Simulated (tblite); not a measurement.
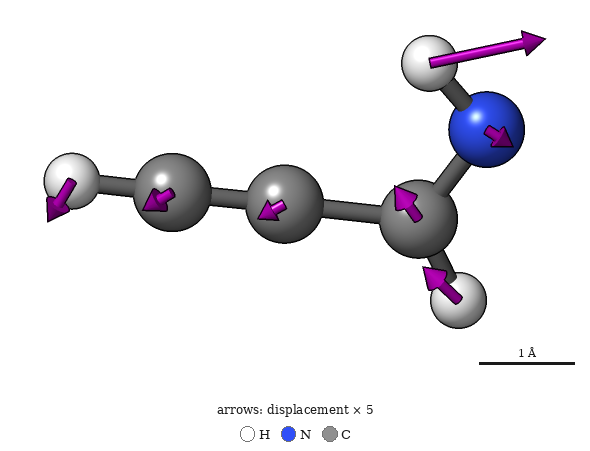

A relaxation of C3H3N. The starting structure is drawn; purple arrows show the displacements, magnified 5 times. The two geometries are superimposed by the best rigid fit.

Style: ball-and-stick. Shown at a tilt.

All numbers below come from GFN2-xTB geometry optimisation, gas phase in tblite. 

**Atoms of which element are displaced furthest, and by how much?**

Hydrogen: up to 0.25 Å, against 0.10 Å for carbon.

**Describe the change and its energy.**

Over 26 geometry steps the energy falls by 17.8 kJ/mol. An H atom moves most after the best rigid fit: 0.25 Å. Largest moves by element: H 0.25 Å, C 0.10 Å, N 0.07 Å. Some distances before and after: C–N 1.289 → 1.259 Å, C–H 1.069 → 1.050 Å, C–H 1.103 → 1.088 Å, H–N 1.035 → 1.020 Å. Among the angles between lasting bonds that change: N–C–C 115.2° → 126.9°, N–C–H 123.4° → 117.3°, C–C–H 121.3° → 115.7°. Cost: 0.06 s on 1 thread of Arm Neoverse V1, on a shared host.
